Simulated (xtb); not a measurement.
**CH5ClSSi (SMILES CS[SiH2]Cl) at 3 levels**

Aim: a comparison of 3 runs (GFN-FF, GFN0-xTB, GFN1-xTB) of CH5ClSSi. 

The results are computed with xtb 6.7.1.

2 further runs of the same task are left out: 2 set aside as unsound or not needed.

## Step 1: The system as given

CH5ClSSi: 9 atoms, total charge 0, spin state singlet. SMILES: `CS[SiH2]Cl`. Geometry: optimised at GFN2-xTB. This is one conformer, not always the lowest.

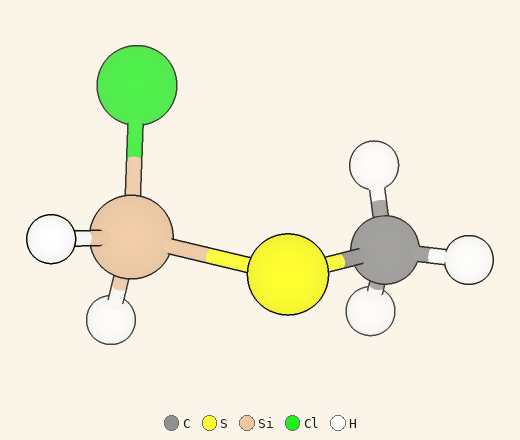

Viewed from a chosen angle; carbon grey, sulfur yellow, silicon light orange, chlorine green, hydrogen white.

## Step 2: Energy and forces at GFN-FF (run 1)

.CHRG

```
0
```

.UHF

```
0
```

input.xyz

```xyz
9

C     -0.811576     1.153897     0.590747
S      0.395192     1.018849    -0.770324
Si     0.806095    -1.084536    -0.734283
Cl     1.323970    -1.672213     1.121904
H     -0.379450     0.753179     1.502349
H     -1.025396     2.209896     0.713138
H     -1.718788     0.619092     0.328168
H      1.904020    -1.241576    -1.664658
H     -0.405666    -1.802887    -1.103943
```

Run with:

```console
$ xtb input.xyz --grad --gfnff | tee run.log
```

What it wrote:

```text
* xtb version 6.7.1
[...]
         ::                     SUMMARY                     ::
         :::::::::::::::::::::::::::::::::::::::::::::::::::::
         :: total energy              -0.908662179936 Eh    ::
         :: gradient norm              0.049767444883 Eh/a0 ::
         ::.................................................::
         :: bond energy               -0.953861176062 Eh    ::
         :: angle energy               0.018165760547 Eh    ::
         :: torsion energy             0.000014865413 Eh    ::
         :: repulsion energy           0.045424639263 Eh    ::
         :: electrostat energy        -0.012694360529 Eh    ::
         :: dispersion energy         -0.005164709112 Eh    ::
         :: HB energy                  0.000000000000 Eh    ::
         :: XB energy                  0.000000000000 Eh    ::
         :: bonded atm energy         -0.000547199456 Eh    ::
         :: external energy            0.000000000000 Eh    ::
         :: add. restraining           0.000000000000 Eh    ::
         :: total charge              -0.000000000000 e     ::
[...]
molecular dipole:
                 x           y           z       tot (Debye)
 q only:       -0.512       0.237      -0.352       1.691
           -------------------------------------------------
          | TOTAL ENERGY               -0.908662179936 Eh   |
          | GRADIENT NORM               0.049767444883 Eh/α |
           -------------------------------------------------
########################################################################
[WARNING] Runtime exception occurred
-1- gfnff_setup: Could not read topology file.
########################################################################
[...]
```

Standard error:

```text
normal termination of xtb
```

It took 0.009 s on 1 thread of Arm Neoverse V2, shared host.

## Step 3: Energy and forces at GFN0-xTB (run 2)

input.inp

```
$chrg 0
$spin 0
$end
```

coord

```
$coord
     -1.533656369319      2.180549306027      1.116350038944  c
      0.746804646643      1.925345572349     -1.455701387226  s
      1.523298780430     -2.049476012297     -1.387593767969  si
      2.501940697221     -3.160024592039      2.120091298122  cl
     -0.717056577989      1.423302032820      2.839028153605  h
     -1.937717609287      4.176098203906      1.347635509063  h
     -3.248038586293      1.169914325947      0.620147642866  h
      3.598076335810     -2.346238602908     -3.145747711167  h
     -0.766597638072     -3.406962663648     -2.086149927198  h
$end
```

Run with:

```console
$ xtb coord --grad --gfn0 -I input.inp | tee run.log
```

What it wrote:

```text
* xtb version 6.7.1
[...]
[WARNING] Please study the warnings concerning your input carefully
-1- prog_main_parseArguments: The use of '--gfn0' is discouraged, please use '--gfn 0' next time
########################################################################
[...]
          :  # basis functions                  44          :
[...]
          :  # electrons                        26          :
[...]
 Zeroth order Hamiltonian       ...        0 min,  0.000 sec ( 15.763%)
[...]
         ::                     SUMMARY                     ::
         :::::::::::::::::::::::::::::::::::::::::::::::::::::
         :: total energy             -14.341127566977 Eh    ::
         :: gradient norm              0.020097576633 Eh/a0 ::
         :: HOMO-LUMO gap              4.653422364584 eV    ::
         ::.................................................::
         :: H0 energy                -14.388148437194 Eh    ::
         :: repulsion energy           0.110875918147 Eh    ::
         :: electrostat energy        -0.061300917723 Eh    ::
         :: -> Gsolv                   0.000000000000 Eh    ::
         ::    -> Gsasa                0.000000000000 Eh    ::
         ::    -> Gshift               0.000000000000 Eh    ::
         :: dispersion energy         -0.002554130208 Eh    ::
         :: short-range corr.          0.000000000000 Eh    ::
         :: add. restraining           0.000000000000 Eh    ::
         :: total charge               0.000000000000 e     ::
         :::::::::::::::::::::::::::::::::::::::::::::::::::::
[...]
        13        2.0000           -0.4102490             -11.1634 (HOMO)
        14                         -0.2392389              -6.5100 (LUMO)
[...]
     #   Z          covCN         q      C6AA      α(0)
     1   6          3.745    -0.388    32.406     8.217
     2  16          1.846    -0.086   142.056    20.096
     3  14          3.523     0.505   139.350    21.992
     4  17          0.806    -0.318   107.185    15.825
     5   1          0.925     0.157     1.348     1.815
     6   1          0.925     0.150     1.393     1.846
     7   1          0.925     0.138     1.476     1.900
     8   1          0.922    -0.078     4.848     3.443
     9   1          0.920    -0.078     4.863     3.449
[...]
     #   Z sym  total        # sym  WBO       # sym  WBO       # sym  WBO
 ---------------------------------------------------------------------------
     1   6      3.962 --     2      0.980     7      0.979     6      0.977
                             5      0.975
     2  16      2.072 --     3      1.021     1      0.980
     3  14      3.974 --     4      1.120     2      1.021     8      0.884
                             9      0.884
     4  17      1.182 --     3      1.120
     5   1      0.986 --     1      0.975
     6   1      0.986 --     1      0.977
     7   1      0.985 --     1      0.979
     8   1      0.921 --     3      0.884
     9   1      0.921 --     3      0.884
 ---------------------------------------------------------------------------
[...]
          | TOTAL ENERGY              -14.341127566977 Eh   |
          | GRADIENT NORM               0.020097576633 Eh/α |
          | HOMO-LUMO GAP               4.653422364584 eV   |
           -------------------------------------------------
[...]
```

Standard error:

```text
normal termination of xtb
```

Run time: 0.017 s. Hardware: 1 thread of Arm Neoverse V2, shared host.

## Step 4: Energy and forces at GFN1-xTB (run 3)

input.xyz

```xyz
9

C     -0.81158     1.15390     0.59075
S      0.39519     1.01885    -0.77032
Si     0.80610    -1.08454    -0.73428
Cl     1.32397    -1.67221     1.12190
H     -0.37945     0.75318     1.50235
H     -1.02540     2.20990     0.71314
H     -1.71879     0.61909     0.32817
H      1.90402    -1.24158    -1.66466
H     -0.40567    -1.80289    -1.10394
```

Run with:

```console
$ xtb --grad --json --gfn1 --uhf 0 -- input.xyz > out.txt
```

What it wrote:

```text
* xtb version 6.7.1
[...]
[WARNING] Please study the warnings concerning your input carefully
-1- prog_main_parseArguments: The use of '--gfn1' is discouraged, please use '--gfn 1' next time
########################################################################
[...]
          :  # basis functions                  44          :
[...]
          :  # electrons                        26          :
[...]
          :  Hamiltonian                  GFN1-xTB          :
[...]
          :  net charge                          0          :
          :  unpaired electrons                  0          :
[...]
   *** convergence criteria satisfied after 11 iterations ***
[...]
         ::                     SUMMARY                     ::
         :::::::::::::::::::::::::::::::::::::::::::::::::::::
         :: total energy             -14.731305602762 Eh    ::
         :: gradient norm              0.028418251485 Eh/a0 ::
         :: HOMO-LUMO gap              5.456242681594 eV    ::
         ::.................................................::
         :: SCC energy               -14.830076485207 Eh    ::
         :: -> electrostatic           0.004958230039 Eh    ::
         :: repulsion energy           0.102480153117 Eh    ::
         :: dispersion energy         -0.003709270673 Eh    ::
         :: halogen bond corr.         0.000000000000 Eh    ::
         :: add. restraining           0.000000000000 Eh    ::
         :: total charge              -0.000000000000 e     ::
         :::::::::::::::::::::::::::::::::::::::::::::::::::::
[...]
        13        2.0000           -0.4076248             -11.0920 (HOMO)
        14                         -0.2071116              -5.6358 (LUMO)
[...]
     #   Z sym  total        # sym  WBO       # sym  WBO       # sym  WBO
 ---------------------------------------------------------------------------
     1   6      3.983 --     7      0.993     6      0.991     5      0.990
                             2      0.938
     2  16      2.322 --     3      1.295     1      0.938
     3  14      4.655 --     4      1.413     2      1.295     8      0.933
                             9      0.931
     4  17      1.487 --     3      1.413
     5   1      1.013 --     1      0.990
     6   1      1.015 --     1      0.991
     7   1      1.010 --     1      0.993
     8   1      0.993 --     3      0.933
     9   1      0.992 --     3      0.931
 ---------------------------------------------------------------------------
[...]
          | TOTAL ENERGY              -14.731305602762 Eh   |
          | GRADIENT NORM               0.028418251485 Eh/α |
          | HOMO-LUMO GAP               5.456242681594 eV   |
           -------------------------------------------------
[...]
```

Standard error:

```text
normal termination of xtb
```

Run time: 0.021 s. Hardware: 1 thread of Arm Neoverse V2, shared host.

## Step 5: All runs side by side

```
run     level  energy (Eh)  dipole moment (D)  dispersion energy (kJ/mol)  largest force (eV/Å)  wall time
  1    GFN-FF    -0.908662               1.69                      -13.56                 1.438    0.009 s
  2  GFN0-xTB   -14.341128               1.90                       -6.71                 0.709    0.017 s
  3  GFN1-xTB   -14.731306               0.98                       -9.74                 1.128    0.021 s
```

## Step 6: Results

```
                       quantity         value
            run 3: total energy  -14.73131 Eh
           run 3: dipole moment        0.98 D
             run 3: HOMO energy     -11.09 eV
             run 3: LUMO energy      -5.64 eV
           run 3: HOMO–LUMO gap       5.46 eV
       run 3: dispersion energy  -9.74 kJ/mol
run 3: largest force on an atom    1.128 eV/Å
```

**Reading.** The dipole moment (its size) runs from 0.98 D (GFN1-xTB) to 1.90 D (GFN0-xTB). Force-field and semi-empirical energies have zeros of their own, so their totals don't compare. All runs together took 0.047 s, the longest 0.021 s.
